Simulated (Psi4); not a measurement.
# C4H8 (1-butene) at B3LYP/6-31G(d) (spherical functions)

Aim: the vertical singlet–triplet gap of C4H8 (1-butene) at B3LYP/6-31G* (spherical functions), from 2 runs. Input form: a Python script.

Program for the calculation: Psi4 1.11.

## Step 1: The structure to begin with

The species is C4H8 (12 atoms), meant as a singlet with charge 0. SMILES: `C=CCC`. The shape is that of a PBE0-D4/def2-TZVP optimisation. This is one conformer, not always the lowest.

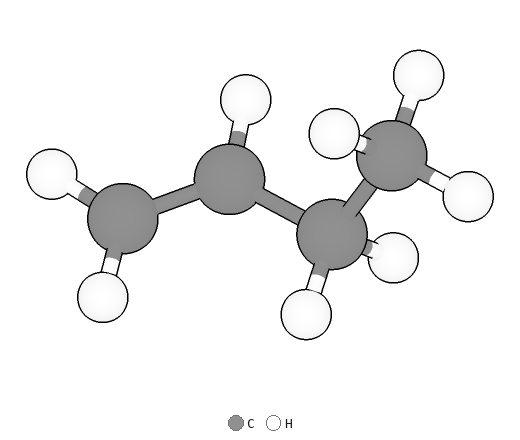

Viewed from a chosen angle; carbon grey, hydrogen white.

## Step 2: Energy and forces at B3LYP/6-31G(d) (spherical functions)

The input, c4h8.xyz:

```xyz
12
C4H8
C     -0.102800     1.905000     0.560800
C      0.327700     0.889700    -0.174300
C     -0.446000    -0.352500    -0.465500
C      0.258200    -1.608200     0.036200
H     -1.092900     1.899200     1.007100
H      0.512900     2.778300     0.742300
H      1.330000     0.935100    -0.599700
H     -1.442300    -0.274800    -0.019600
H     -0.593000    -0.436900    -1.549400
H      1.253200    -1.704600    -0.406500
H      0.380200    -1.579000     1.121300
H     -0.308300    -2.506700    -0.218800
```

The input, run.py:

```python
import psi4

psi4.set_memory(1600000000)
psi4.set_num_threads(1)
psi4.core.set_output_file('psi4.out', False)

with open('c4h8.xyz') as f:
    atoms = ''.join(f.readlines()[2:])
m = psi4.geometry('0 1\n' + atoms + 'symmetry c1\nno_reorient\nno_com')

options = {'basis': '6-31G*', 'puream': True, 'e_convergence': 1e-09, 'd_convergence': 1e-08, 'scf_type': 'pk', 'dft_radial_points': 99, 'dft_spherical_points': 590}
psi4.set_options(options)

e_tot, wfn = psi4.gradient("b3lyp", return_wfn=True)
psi4.oeprop(wfn, "MAYER_INDICES", "LOWDIN_CHARGES", "QUADRUPOLE")
print('gradient / Eh bohr^-1')
print(e_tot.np.round(6))
print(f'energy = {wfn.energy():.10f} Eh')
for k, v in sorted(psi4.core.scalar_variables().items()):
    print(f'{k:45s} {v:18.10f}')
```

On the command line:

```
python run.py
```

psi4.out:

```text
[...]
  Running in c1 symmetry.
[...]
  Nuclear repulsion =  117.580101092831953
[...]
  Multiplicity = 1
[...]
  Nalpha       = 16
  Nbeta        = 16
[...]
    Number of basis functions: 72
[...]
   @RKS iter   1:  -156.86458721164337   -3.32090e-01   1.09444e-02 DIIS/ADIIS
[...]
   @RKS iter  11:  -157.21768541364003   -1.24487e-11   6.83235e-09 DIIS
[...]
  @RKS Final Energy:  -157.21768541364003
   => Energetics <=
    Nuclear Repulsion Energy =            117.5801010928319528
    One-Electron Energy =                -442.4767765259246062
    Two-Electron Energy =                 187.6809678833243140
    DFT Exchange-Correlation Energy =     -20.0019778638717085
    Empirical Dispersion Energy =           0.0000000000000000
    VV10 Nonlocal Energy =                  0.0000000000000000
    Total Energy =                       -157.2176854136400266
[...]
  -Total Gradient:
     Atom            X                  Y                   Z
    ------   -----------------  -----------------  -----------------
       1        0.002265969918    -0.006010519997    -0.004236858484
       2       -0.005167695510     0.000995242759     0.003259631431
       3        0.003543544875    -0.000117561753     0.002621800212
       4       -0.001382701619     0.003976556932    -0.001309730170
       5        0.001479174545    -0.000820168793    -0.001085223878
       6       -0.000552539216    -0.002106502245    -0.000852237373
       7       -0.001607461898     0.000130284169     0.000880093502
       8        0.002198195977     0.000248050808    -0.000624483413
       9        0.000820491922     0.000671468967     0.002405671865
      10       -0.002263272645     0.000534186274     0.000852070288
      11       -0.000400391930     0.000235502585    -0.002336591282
      12        0.001067187966     0.002264628167     0.000426344106
[...]
 Multipole Moments:
 ------------------------------------------------------------------------------------
     Multipole            Electronic (a.u.)      Nuclear  (a.u.)        Total (a.u.)
 ------------------------------------------------------------------------------------
 L = 1.  Multiply by 2.5417464519 to convert [e a0] to [Debye]
 Dipole X            :         -0.4912421            0.4958641            0.0046221
 Dipole Y            :         -7.8953906            7.7754671           -0.1199235
 Dipole Z            :          0.2794930           -0.3403397           -0.0608467
 Magnitude           :                                                    0.1345560
 L = 2.  Multiply by 1.3450342976 to convert [e a0^2] to [Debye ang]
 Quadrupole XX       :        -54.0151444           34.8879339          -19.1272105
 Quadrupole XY       :          6.4208855           -6.0317823            0.3891032
[...]
```

Standard output:

```text
gradient / Eh bohr^-1
[[ 0.002266 -0.006011 -0.004237]
 [-0.005168  0.000995  0.00326 ]
 [ 0.003544 -0.000118  0.002622]
 [-0.001383  0.003977 -0.00131 ]
 [ 0.001479 -0.00082  -0.001085]
 [-0.000553 -0.002107 -0.000852]
 [-0.001607  0.00013   0.00088 ]
 [ 0.002198  0.000248 -0.000624]
 [ 0.00082   0.000671  0.002406]
 [-0.002263  0.000534  0.000852]
 [-0.0004    0.000236 -0.002337]
 [ 0.001067  0.002265  0.000426]]
energy = -157.2176854136 Eh
CURRENT ENERGY                                   -157.2176854136
CURRENT REFERENCE ENERGY                         -157.2176854136
DD SOLVATION ENERGY                                 0.0000000000
DFT FUNCTIONAL TOTAL ENERGY                      -157.2176854136
DFT TOTAL ENERGY                                 -157.2176854136
DFT VV10 ENERGY                                     0.0000000000
DFT XC ENERGY                                     -20.0019778639
GRID ELECTRONS ALPHA                               15.9999985563
GRID ELECTRONS BETA                                15.9999985563
GRID ELECTRONS TOTAL                               31.9999971125
NUCLEAR REPULSION ENERGY                          117.5801010928
ONE-ELECTRON ENERGY                              -442.4767765259
PCM POLARIZATION ENERGY                             0.0000000000
PE ENERGY                                           0.0000000000
SCF ITERATION ENERGY                             -157.2176854136
SCF ITERATIONS                                     11.0000000000
SCF TOTAL ENERGY                                 -157.2176854136
TWO-ELECTRON ENERGY                               187.6809678833
XC GRID RADIAL POINTS                              99.0000000000
XC GRID SPHERICAL POINTS                          590.0000000000
XC GRID TOTAL POINTS                           656521.0000000000
```

Run time: 33 s. Hardware: 1 thread of Intel Xeon Platinum 8259CL at 2.50GHz (Skylake/Cascade Lake), shared host; peak memory 0.92 GiB.

## Step 3: The triplet at the same level

c4h8.xyz is that of step 2.

The input, calc.py:

```python
import psi4

psi4.set_memory(1600000000)
psi4.set_num_threads(1)
psi4.core.set_output_file('run.log', False)

with open('c4h8.xyz') as f:
    atoms = ''.join(f.readlines()[2:])
m = psi4.geometry('0 3\n' + atoms + 'symmetry c1\nno_reorient\nno_com')

psi4.set_options({
    'reference': 'uks',
    'puream': True,
    'e_convergence': 1e-09,
    'd_convergence': 1e-08,
    'scf_type': 'pk',
    'dft_radial_points': 99,
    'dft_spherical_points': 590,
    'maxiter': 200,
})

result, w = psi4.gradient('b3lyp/6-31G*', molecule=m, return_wfn=True)
print('gradient / Eh bohr^-1')
print(result.np.round(6))
print(f'energy = {w.energy():.10f} Eh')
```

On the command line:

```
python calc.py
```

run.log:

```text
[...]
  Running in c1 symmetry.
[...]
  Nuclear repulsion =  117.580101092831953
[...]
  Multiplicity = 3
[...]
  Nalpha       = 17
  Nbeta        = 15
[...]
    Number of basis functions: 72
[...]
   @UKS iter   1:  -156.69828080706802   -1.65784e-01   1.08309e-02 DIIS/ADIIS
[...]
   @UKS iter  13:  -157.05031925173893   -1.67688e-12   6.33788e-09 DIIS
[...]
   @S^2 Observed:                2.006498594E+00
[...]
  @UKS Final Energy:  -157.05031925173893
   => Energetics <=
    Nuclear Repulsion Energy =            117.5801010928319528
    One-Electron Energy =                -442.2438447617445831
    Two-Electron Energy =                 187.6605500356966729
    DFT Exchange-Correlation Energy =     -20.0471256185229691
    Empirical Dispersion Energy =           0.0000000000000000
    VV10 Nonlocal Energy =                  0.0000000000000000
    Total Energy =                       -157.0503192517389266
[...]
 Multipole Moments:
 ------------------------------------------------------------------------------------
     Multipole            Electronic (a.u.)      Nuclear  (a.u.)        Total (a.u.)
 ------------------------------------------------------------------------------------
 L = 1.  Multiply by 2.5417464519 to convert [e a0] to [Debye]
 Dipole X            :         -0.4982871            0.4958641           -0.0024230
 Dipole Y            :         -7.8347487            7.7754671           -0.0592816
 Dipole Z            :          0.3047907           -0.3403397           -0.0355490
 Magnitude           :                                                    0.0691658
[...]
  -Total Gradient:
     Atom            X                  Y                   Z
    ------   -----------------  -----------------  -----------------
       1        0.070003625241    -0.156810211368    -0.114146421115
       2       -0.072451840387     0.157210108479     0.116188951767
       3       -0.002326354411    -0.014135860835    -0.002131481757
       4       -0.002539542713     0.007789904918    -0.001858376058
       5       -0.000331180982    -0.002761025498    -0.001554998810
       6        0.002046169594    -0.001822887047    -0.001858349054
       7        0.000275217231     0.002129571259     0.000863186233
       8        0.003032323423     0.000988595206    -0.000620218990
       9        0.002582204806     0.003618703984     0.005595427167
      10       -0.001677987532    -0.000049523271     0.000843237030
      11       -0.000341900855     0.000242543562    -0.002117418927
      12        0.001729830148     0.003601235567     0.000796954883
[...]
```

Standard output:

```text
gradient / Eh bohr^-1
[[ 7.00040e-02 -1.56810e-01 -1.14146e-01]
 [-7.24520e-02  1.57210e-01  1.16189e-01]
 [-2.32600e-03 -1.41360e-02 -2.13100e-03]
 [-2.54000e-03  7.79000e-03 -1.85800e-03]
 [-3.31000e-04 -2.76100e-03 -1.55500e-03]
 [ 2.04600e-03 -1.82300e-03 -1.85800e-03]
 [ 2.75000e-04  2.13000e-03  8.63000e-04]
 [ 3.03200e-03  9.89000e-04 -6.20000e-04]
 [ 2.58200e-03  3.61900e-03  5.59500e-03]
 [-1.67800e-03 -5.00000e-05  8.43000e-04]
 [-3.42000e-04  2.43000e-04 -2.11700e-03]
 [ 1.73000e-03  3.60100e-03  7.97000e-04]]
energy = -157.0503192517 Eh
```

Run time: 56 s. Hardware: 1 thread of Intel Xeon Platinum 8259CL at 2.50GHz (Skylake/Cascade Lake), shared host; peak memory 0.91 GiB.

## Step 4: Results

At B3LYP/6-31G* (spherical functions):

```
                                        quantity          value
                           singlet: total energy  -157.21769 Eh
                          singlet: dipole moment         0.34 D
                            singlet: HOMO energy       -6.82 eV
                            singlet: LUMO energy        0.77 eV
                          singlet: HOMO–LUMO gap        7.58 eV
               singlet: largest force on an atom     0.396 eV/Å
                           triplet: total energy  -157.05032 Eh
                          triplet: dipole moment         0.18 D
     triplet: HOMO energy (highest over α and β)       -2.32 eV
                                   triplet: ⟨S²⟩          2.006
               triplet: largest force on an atom    10.721 eV/Å
vertical energy of the triplet above the singlet       4.554 eV
```

In words: At this shape the triplet lies 4.55 eV (105 kcal/mol) above the singlet. The largest force (singlet) is 0.40 eV/Å: the shape isn't a stationary point for this species at this level.
